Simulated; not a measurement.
# Run report: InAsH$_{3}$F$_{3}$, geometry relaxation

The run: geometry relaxation of InAsH$_{3}$F$_{3}$ (In(AsH3)F3). Method and program: RKS BHLYP-D4/def2-SVP.

Figures and captions count atoms from 1; the log counts them from 0 in places.

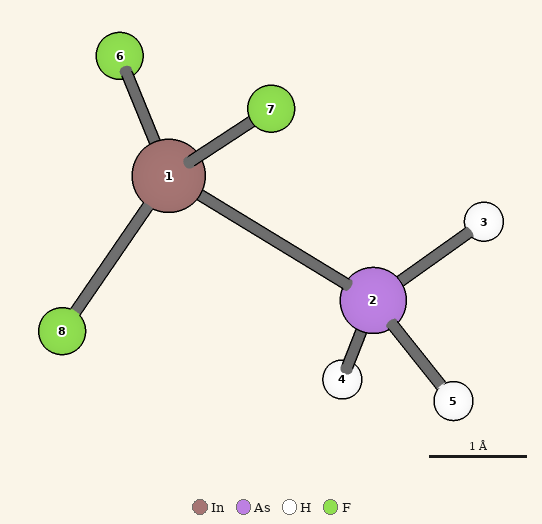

**Figure 1.** The starting structure (ball-and-stick view, seen at a tilt; atoms are numbered from 1 in the order of the input). Sticks mark near contacts. Bond lengths as drawn: As–H 1.52 Å, As–In 2.84 Å and F–In 1.98 Å.

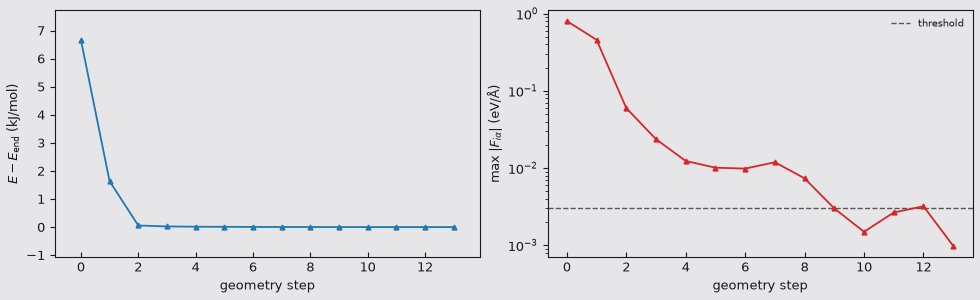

**Figure 2.** Progress of the relaxation, step by step (the first geometry is step 0 here and step 1 in the log).

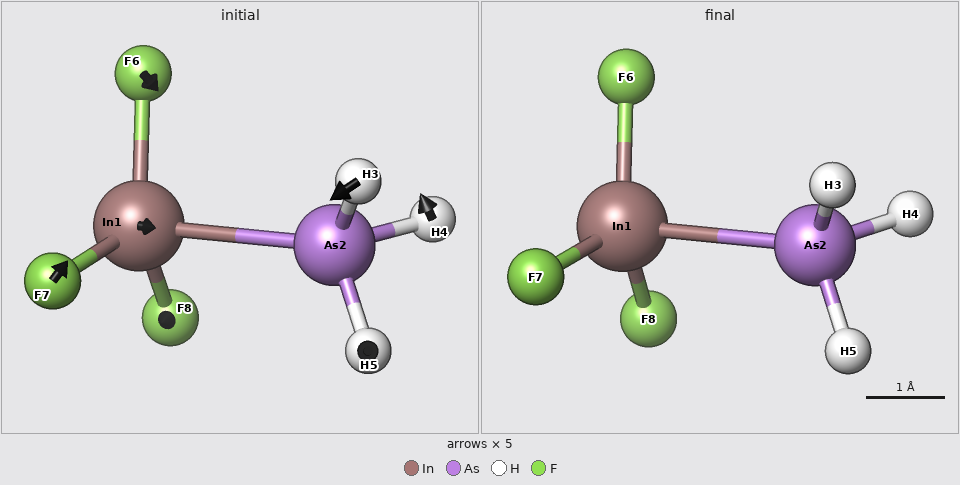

**Figure 3.** Before (left) and after (right) the relaxation, at one scale (ball-and-stick view, seen at a tilt). The black arrows give the displacements, magnified 5 times. The largest move after the best rigid fit is that of H3, 0.089 Å. By element the largest moves are H 0.089 Å, F 0.067 Å, In 0.050 Å, As 0.008 Å. Among the contacts that change: In1–As2 2.837 → 2.792 Å, In1–F6 1.975 → 1.943 Å, As2–H3 1.522 → 1.496 Å. Among the angles that change: In1–As2–H3 120.1° → 118.0°. The energy falls by 6.67 kJ/mol in 13 geometry steps. Largest force component: 0.81 eV/Å at the start, 0.00098 eV/Å at the end. (Atoms are counted from 1 in the order of the input.)

These pictures come from the run below.

### The input
```yaml
crystal:
  periodic: [false, false, false]
  atoms:
    - { symbol: In, position_ang: [-0.003337, 0.011348, -1.607003] }
    - { symbol: As, position_ang: [0.004743, -0.00087, 1.230231] }
    - { symbol: H, position_ang: [0.769155, 1.068929, 1.996974] }
    - { symbol: H, position_ang: [0.560582, -1.217913, 1.95544] }
    - { symbol: H, position_ang: [-1.315853, 0.105178, 1.979353] }
    - { symbol: F, position_ang: [1.955271, -0.018283, -1.862548] }
    - { symbol: F, position_ang: [-0.959673, 1.722967, -1.848287] }
    - { symbol: F, position_ang: [-1.010898, -1.671356, -1.844158] }
basis:
  gaussian: { orbitals: def2-SVP }
hamiltonian:
  xc: { name: BHLYP }
  dispersion: d4
output:
  forces: true
relax:
  f_tol: 0.003
  max_steps: 120
```

Run as:
```bash
dft run input.yaml --threads 1 --pin off --max-ram 2560MiB --backend cpu --events-out ev --progress --plain --runs-dir out
```

### What the program printed
```
The last accepted step is kept in [file] (removed where the run ends without a failure and the disk answers)
Engine: dft, aarch64-unknown-linux-gnu
Functional definition: BHLYP
  parameter a = 0.5
  exchange = (1 - a)*b88_x + a*exact_x
  correlation = lyp_c
1282 factors; integrals over basis functions are off by at most 2.6e-4 eV
mean field evaluation 1: about -74189.8331 eV, gradient 6.1e1 eV
mean field evaluation 2: about -74184.5208 eV, gradient 8.8e1 eV
mean field evaluation 4: about -74196.5385 eV, gradient 1.1e0 eV
mean field evaluation 8: about -74196.6297 eV, gradient 4.0e-2 eV
mean field -74196.62965514 eV, -2726.6758475445 hartree, gradient 6.9e-5 eV, S^2 0.000000; 0 other end points of the search recorded, 0 dependent functions left out
the calculation of the forces begins
reference -74196.62985004 eV, -2726.6758547068 hartree; 42, 42 occupied and 73, 73 virtual orbitals, 1282 factors
relax step   1: F+E_penalty+E_count = -74196.86658822 eV  Δ(F+E_penalty+E_count) = +0.000e0 eV  max|allowed force component| = 8.056e-1 eV/Å  Δτ_max = 0.0000 Å  (26 SCF iters, accepted)
these checks for a lower state are left out or cut short: starts, cluster_reference, orbital_swaps, neighbouring_geometries, increment
1282 factors; integrals over basis functions are off by at most 3.0e-4 eV
mean field evaluation 16: about -74196.5430 eV, gradient 9.0e0 eV
mean field -74196.67350413 eV, -2726.6774589653 hartree, gradient 3.5e-5 eV, S^2 0.000000; 0 other end points of the search recorded, 0 dependent functions left out
[... from here on the field's lines of each further geometry are left out, up to the last ...]
relax step   2: F+E_penalty+E_count = -74196.91874819 eV  Δ(F+E_penalty+E_count) = -5.216e-2 eV  max|allowed force component| = 4.597e-1 eV/Å  Δτ_max = 0.0937 Å  (30 SCF iters, accepted)
relax step   3: F+E_penalty+E_count = -74196.93513155 eV  Δ(F+E_penalty+E_count) = -1.638e-2 eV  max|allowed force component| = 5.991e-2 eV/Å  Δτ_max = 0.0505 Å  (31 SCF iters, accepted)
relax step   4: F+E_penalty+E_count = -74196.93548714 eV  Δ(F+E_penalty+E_count) = -3.556e-4 eV  max|allowed force component| = 2.370e-2 eV/Å  Δτ_max = 0.0078 Å  (32 SCF iters, accepted)
relax step   5: F+E_penalty+E_count = -74196.93559257 eV  Δ(F+E_penalty+E_count) = -1.054e-4 eV  max|allowed force component| = 1.238e-2 eV/Å  Δτ_max = 0.0119 Å  (32 SCF iters, accepted)
relax step   6: F+E_penalty+E_count = -74196.93562824 eV  Δ(F+E_penalty+E_count) = -3.567e-5 eV  max|allowed force component| = 1.013e-2 eV/Å  Δτ_max = 0.0095 Å  (26 SCF iters, accepted)
relax step   7: F+E_penalty+E_count = -74196.93566914 eV  Δ(F+E_penalty+E_count) = -4.091e-5 eV  max|allowed force component| = 9.858e-3 eV/Å  Δτ_max = 0.0133 Å  (25 SCF iters, accepted)
relax step   8: F+E_penalty+E_count = -74196.93570307 eV  Δ(F+E_penalty+E_count) = -3.392e-5 eV  max|allowed force component| = 1.192e-2 eV/Å  Δτ_max = 0.0243 Å  (32 SCF iters, accepted)
relax step   9: F+E_penalty+E_count = -74196.93570552 eV  Δ(F+E_penalty+E_count) = -2.450e-6 eV  max|allowed force component| = 7.369e-3 eV/Å  Δτ_max = 0.0060 Å  (24 SCF iters, accepted)
relax step  10: F+E_penalty+E_count = -74196.93572160 eV  Δ(F+E_penalty+E_count) = -1.608e-5 eV  max|allowed force component| = 3.005e-3 eV/Å  Δτ_max = 0.0048 Å  (26 SCF iters, accepted)
relax step  11: F+E_penalty+E_count = -74196.93572730 eV  Δ(F+E_penalty+E_count) = -5.702e-6 eV  max|allowed force component| = 1.496e-3 eV/Å  Δτ_max = 0.0037 Å  (25 SCF iters, accepted)
relax step  12: F+E_penalty+E_count = -74196.93573218 eV  Δ(F+E_penalty+E_count) = -4.877e-6 eV  max|allowed force component| = 2.661e-3 eV/Å  Δτ_max = 0.0058 Å  (24 SCF iters, accepted)
relax step  13: F+E_penalty+E_count = -74196.93573420 eV  Δ(F+E_penalty+E_count) = -2.015e-6 eV  max|allowed force component| = 3.206e-3 eV/Å  Δτ_max = 0.0036 Å  (24 SCF iters, accepted)
the calculation of the forces begins
reference -74196.69524989 eV, -2726.6782581072 hartree; 42, 42 occupied and 73, 73 virtual orbitals, 1282 factors
relax step  14: F+E_penalty+E_count = -74196.93573477 eV  Δ(F+E_penalty+E_count) = -5.757e-7 eV  max|allowed force component| = 9.836e-4 eV/Å  Δτ_max = 0.0015 Å  (21 SCF iters, accepted)
1282 factors; integrals over basis functions are off by at most 3.1e-4 eV
mean field -74196.69505457 eV, -2726.6782509291 hartree, gradient 8.6e-5 eV, S^2 0.000000; 1 other end points of the search recorded, 0 dependent functions left out
the calculation of the forces begins
reference -74196.69524989 eV, -2726.6782581072 hartree; 42, 42 occupied and 73, 73 virtual orbitals, 1282 factors
Total energy: -74196.93593010 eV, -2726.6871029417 hartree
Atom 0 at    -0.004543     0.009296    -1.557139 Å, force     0.000211    -0.000142    -0.000085 eV/Å
Atom 1 at     0.003438    -0.007593     1.234688 Å, force    -0.000625     0.000199    -0.000984 eV/Å
Atom 2 at     0.709894     1.105625     1.941776 Å, force     0.000540     0.000711     0.000521 eV/Å
Atom 3 at     0.621244    -1.180024     1.928958 Å, force     0.000506    -0.000935     0.000596 eV/Å
Atom 4 at    -1.313906     0.039558     1.942355 Å, force    -0.000338    -0.000005     0.000044 eV/Å
Atom 5 at     1.917121    -0.065036    -1.835051 Å, force    -0.000475     0.000143     0.000016 eV/Å
Atom 6 at    -0.900866     1.713592    -1.816914 Å, force     0.000128    -0.000042    -0.000100 eV/Å
Atom 7 at    -1.032393    -1.615418    -1.838672 Å, force     0.000054     0.000071    -0.000009 eV/Å
Dipole moment:     0.003991    -0.007976     1.310513 e Å
```

### Trajectory as extended XYZ (Å, eV, eV/Å), 14 frames, from step=1 to step=14
```
8
Properties=species:S:1:pos:R:3:forces:R:3 step=1 energy=-74196.86659
In   -0.0033    0.0113   -1.6070   -0.0009   0.0109  -0.0823
As    0.0047   -0.0009    1.2302   -0.0018  -0.0261   0.7739
H     0.7692    1.0689    1.9970   -0.2142  -0.2949  -0.3232
H     0.5606   -1.2179    1.9554   -0.1527   0.3412  -0.2984
H    -1.3159    0.1052    1.9794    0.3678  -0.0276  -0.3117
F     1.9553   -0.0183   -1.8625   -0.8056   0.0101   0.0853
F    -0.9597    1.7230   -1.8483    0.3939  -0.7041   0.0774
F    -1.0109   -1.6714   -1.8442    0.4135   0.6906   0.0791
8
Properties=species:S:1:pos:R:3:forces:R:3 step=2 energy=-74196.91875
In   -0.0030    0.0135   -1.5178    0.0004   0.0069  -0.2270
As    0.0042   -0.0054    1.1934    0.0015  -0.0009   0.4597
H     0.7700    1.0720    1.9033   -0.0609  -0.0818  -0.0282
H     0.5626   -1.2206    1.8727   -0.0384   0.0887  -0.0232
H    -1.3193    0.1041    1.8912    0.0987  -0.0083  -0.0254
F     1.9170   -0.0180   -1.7915    0.1296  -0.0023  -0.0525
F    -0.9406    1.6912   -1.7807   -0.0609   0.1118  -0.0510
F    -0.9910   -1.6368   -1.7706   -0.0702  -0.1142  -0.0524
8
Properties=species:S:1:pos:R:3:forces:R:3 step=3 energy=-74196.93513
In   -0.0031    0.0138   -1.5462   -0.0005  -0.0014  -0.0599
As    0.0043   -0.0058    1.2362   -0.0003   0.0000  -0.0187
H     0.7651    1.0665    1.9484    0.0027   0.0057   0.0140
H     0.5609   -1.2144    1.9182    0.0036  -0.0045   0.0148
H    -1.3123    0.1026    1.9367   -0.0059  -0.0007   0.0146
F     1.9179   -0.0182   -1.8415   -0.0110   0.0002   0.0120
F    -0.9405    1.6926   -1.8307    0.0068  -0.0094   0.0126
F    -0.9923   -1.6372   -1.8210    0.0047   0.0102   0.0106
8
Properties=species:S:1:pos:R:3:forces:R:3 step=4 energy=-74196.93549
In   -0.0031    0.0134   -1.5540   -0.0005  -0.0015  -0.0237
As    0.0042   -0.0057    1.2354   -0.0002  -0.0010   0.0033
H     0.7636    1.0658    1.9516    0.0008   0.0036   0.0002
H     0.5610   -1.2125    1.9220    0.0026  -0.0019   0.0012
H    -1.3108    0.1017    1.9403   -0.0031  -0.0005   0.0008
F     1.9186   -0.0186   -1.8421   -0.0110  -0.0002   0.0063
F    -0.9402    1.6934   -1.8307    0.0063  -0.0089   0.0067
F    -0.9933   -1.6376   -1.8225    0.0051   0.0104   0.0051
8
Properties=species:S:1:pos:R:3:forces:R:3 step=5 energy=-74196.93559
In   -0.0038    0.0116   -1.5576    0.0004   0.0000   0.0065
As    0.0039   -0.0067    1.2351    0.0000   0.0002  -0.0124
H     0.7559    1.0734    1.9467   -0.0013  -0.0001   0.0027
H     0.5709   -1.2072    1.9248    0.0005   0.0013   0.0034
H    -1.3117    0.0932    1.9405    0.0009  -0.0011   0.0031
F     1.9185   -0.0258   -1.8383   -0.0003  -0.0008  -0.0009
F    -0.9340    1.6965   -1.8233    0.0006   0.0000  -0.0007
F    -0.9997   -1.6349   -1.8279   -0.0007   0.0005  -0.0018
8
Properties=species:S:1:pos:R:3:forces:R:3 step=6 energy=-74196.93563
In   -0.0042    0.0102   -1.5586    0.0002   0.0006   0.0101
As    0.0037   -0.0073    1.2343    0.0006   0.0001   0.0017
H     0.7491    1.0785    1.9442   -0.0002   0.0014  -0.0012
H     0.5783   -1.2020    1.9279    0.0014  -0.0006  -0.0012
H    -1.3113    0.0860    1.9417   -0.0017  -0.0006  -0.0008
F     1.9180   -0.0317   -1.8368    0.0078  -0.0011  -0.0028
F    -0.9290    1.6986   -1.8194   -0.0033   0.0065  -0.0026
F    -1.0046   -1.6323   -1.8333   -0.0047  -0.0063  -0.0033
8
Properties=species:S:1:pos:R:3:forces:R:3 step=7 energy=-74196.93567
In   -0.0047    0.0084   -1.5587   -0.0005   0.0016   0.0099
As    0.0034   -0.0079    1.2343    0.0017  -0.0007   0.0071
H     0.7396    1.0867    1.9408   -0.0021  -0.0018  -0.0031
H     0.5895   -1.1956    1.9306   -0.0007   0.0028  -0.0031
H    -1.3119    0.0755    1.9427    0.0011  -0.0007  -0.0023
F     1.9176   -0.0404   -1.8350    0.0085  -0.0012  -0.0029
F    -0.9219    1.7019   -1.8142   -0.0036   0.0064  -0.0029
F    -1.0118   -1.6286   -1.8405   -0.0045  -0.0064  -0.0027
8
Properties=species:S:1:pos:R:3:forces:R:3 step=8 energy=-74196.93570
In   -0.0055    0.0065   -1.5576   -0.0013  -0.0002   0.0014
As    0.0033   -0.0100    1.2344    0.0033   0.0018   0.0119
H     0.7220    1.1010    1.9336   -0.0047  -0.0067  -0.0027
H     0.6102   -1.1842    1.9365   -0.0035   0.0070  -0.0068
H    -1.3129    0.0554    1.9433    0.0043  -0.0005  -0.0022
F     1.9171   -0.0562   -1.8321    0.0011  -0.0003  -0.0012
F    -0.9091    1.7087   -1.8072    0.0009  -0.0019  -0.0002
F    -1.0251   -1.6211   -1.8508    0.0000   0.0007  -0.0003
8
Properties=species:S:1:pos:R:3:forces:R:3 step=9 energy=-74196.93571
In   -0.0051    0.0055   -1.5571   -0.0015   0.0041  -0.0016
As    0.0027   -0.0074    1.2346    0.0034  -0.0035   0.0074
H     0.7183    1.1035    1.9368   -0.0025  -0.0043  -0.0041
H     0.6137   -1.1820    1.9322   -0.0029   0.0052  -0.0005
H    -1.3132    0.0518    1.9444    0.0027  -0.0010  -0.0025
F     1.9173   -0.0600   -1.8330   -0.0022  -0.0008   0.0005
F    -0.9065    1.7090   -1.8061    0.0009  -0.0021  -0.0014
F    -1.0273   -1.6204   -1.8518    0.0020   0.0025   0.0022
8
Properties=species:S:1:pos:R:3:forces:R:3 step=10 energy=-74196.93572
In   -0.0050    0.0071   -1.5572   -0.0004   0.0023  -0.0007
As    0.0031   -0.0083    1.2348    0.0014  -0.0008   0.0030
H     0.7208    1.1007    1.9375   -0.0014  -0.0017  -0.0011
H     0.6107   -1.1842    1.9326   -0.0010   0.0022  -0.0012
H    -1.3131    0.0537    1.9436    0.0012  -0.0004  -0.0011
F     1.9173   -0.0572   -1.8337   -0.0007  -0.0003   0.0003
F    -0.9084    1.7088   -1.8102    0.0008  -0.0014  -0.0001
F    -1.0254   -1.6207   -1.8474    0.0000   0.0001   0.0010
8
Properties=species:S:1:pos:R:3:forces:R:3 step=11 energy=-74196.93573
In   -0.0050    0.0079   -1.5573    0.0005   0.0014   0.0008
As    0.0034   -0.0084    1.2346   -0.0004   0.0004  -0.0004
H     0.7184    1.1017    1.9381   -0.0003  -0.0002   0.0007
H     0.6131   -1.1834    1.9318   -0.0001   0.0003  -0.0003
H    -1.3133    0.0504    1.9426    0.0005  -0.0003   0.0004
F     1.9173   -0.0588   -1.8335   -0.0009   0.0000  -0.0006
F    -0.9069    1.7101   -1.8120    0.0010  -0.0015  -0.0005
F    -1.0270   -1.6194   -1.8444   -0.0002   0.0000  -0.0002
8
Properties=species:S:1:pos:R:3:forces:R:3 step=12 energy=-74196.93573
In   -0.0047    0.0090   -1.5570    0.0009   0.0001  -0.0009
As    0.0035   -0.0083    1.2348   -0.0017   0.0011  -0.0027
H     0.7139    1.1035    1.9400    0.0012   0.0021   0.0019
H     0.6172   -1.1817    1.9307    0.0015  -0.0025   0.0004
H    -1.3135    0.0446    1.9426   -0.0012   0.0001   0.0004
F     1.9172   -0.0620   -1.8346   -0.0013   0.0003   0.0003
F    -0.9039    1.7121   -1.8155    0.0009  -0.0010   0.0005
F    -1.0297   -1.6171   -1.8410   -0.0004  -0.0002   0.0001
8
Properties=species:S:1:pos:R:3:forces:R:3 step=13 energy=-74196.93573
In   -0.0047    0.0092   -1.5571    0.0009  -0.0001  -0.0002
As    0.0036   -0.0078    1.2348   -0.0016   0.0006  -0.0032
H     0.7111    1.1050    1.9413    0.0010   0.0017   0.0014
H     0.6201   -1.1805    1.9296    0.0011  -0.0021   0.0010
H    -1.3138    0.0410    1.9422   -0.0007   0.0000   0.0007
F     1.9171   -0.0642   -1.8348   -0.0011   0.0003   0.0001
F    -0.9018    1.7132   -1.8165    0.0005  -0.0006   0.0002
F    -1.0316   -1.6159   -1.8394   -0.0001   0.0001   0.0001
8
Properties=species:S:1:pos:R:3:forces:R:3 step=14 energy=-74196.93574
In   -0.0045    0.0093   -1.5571    0.0002  -0.0001  -0.0001
As    0.0034   -0.0076    1.2347   -0.0006   0.0002  -0.0010
H     0.7099    1.1056    1.9418    0.0005   0.0007   0.0005
H     0.6212   -1.1800    1.9290    0.0005  -0.0009   0.0006
H    -1.3139    0.0396    1.9424   -0.0003   0.0000   0.0000
F     1.9171   -0.0650   -1.8351   -0.0005   0.0001   0.0000
F    -0.9009    1.7136   -1.8169    0.0001   0.0000  -0.0001
F    -1.0324   -1.6154   -1.8387    0.0001   0.0001   0.0000
```

### Key numbers

| quantity | value |
| --- | --- |
| outcome | converged |
| total energy | −74196.9359 eV |
| mean-field energy | −74196.6952 eV |
| largest force (length of the vector) at the end | 0.001 eV/Å |
| hardware | 1 thread of Arm Neoverse V2, 24 GiB of memory available, shared host |
| wall time | 95 s |
| peak memory | 0.31 GiB |
